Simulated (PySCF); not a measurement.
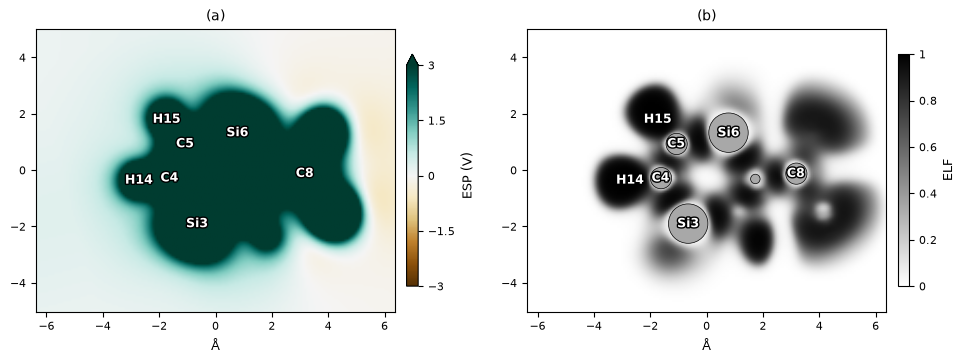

The picture shows: C₅H₉Cl₂FSi₂. (a) molecular electrostatic potential; (b) ELF on the plane of atoms Si3, C4 and C5. Grey discs cover the atomic cores in the ELF map.

Geometry: GFN2-xTB.

Theory: PBE0/pcSseg-1, SCF density, gas phase, non-relativistic (PySCF 2.14.0).

Input file:

```
{"job": {"kind": "nmr", "xc": "PBE0", "basis": "pcSseg-1"}, "charge": 0, "multiplicity": 1}
F      0.085123    -1.442194     1.315813
C      0.015221    -1.268806    -0.070379
Si     1.800731    -0.980184    -0.715857
C      2.333718     0.677818    -0.007529
C      1.503450     1.581069     0.515081
Si    -0.373661     1.456054     0.630135
C     -0.921076    -0.103681    -0.349080
C     -2.331303    -0.476167     0.035106
Cl    -3.396648     0.940788    -0.003768
Cl    -3.015006    -1.720860    -1.052998
H     -0.410165    -2.206317    -0.448508
H      2.646189    -2.063467    -0.211401
H      1.745088    -0.959872    -2.181928
H      3.398213     0.890508    -0.018423
H      1.921402     2.497377     0.918840
H     -0.940229     2.645102    -0.011757
H     -0.798777     1.321524     2.024164
H     -0.891378     0.105560    -1.420776
H     -2.380695    -0.885000     1.045804
```

Command:

```sh
OMP_NUM_THREADS=1 python probes_run.py task.json out
```

Question: Describe what can be read from this map.

Answer:
- Atoms in the plane: Si, C and H.
- C–C (1.33 Å): the ELF peaks at about 0.90 between the atoms (a multiple bond).
- C–Si (1.88 Å): the ELF peaks at about 0.95 between the atoms: a covalent bond.
- C–H (1.09 Å): the ELF climbs to about 1 towards the hydrogen, as it does in any bond to H (an ordinary covalent bond to hydrogen).
- The ELF also peaks beside Cl10 and Cl9, away from the bonds: lone-pair regions.
- Outside the dense part of the molecule the potential is most negative (−0.6 V) near Cl10, which lies off the plane.

Time and hardware: the PBE0/pcSseg-1 NMR shielding run behind this (19 atoms in its input) needed 85 s of wall time on one thread of Arm Neoverse V1, with a peak memory of 1.1 GiB. The host was shared with other jobs, which can slow a run.
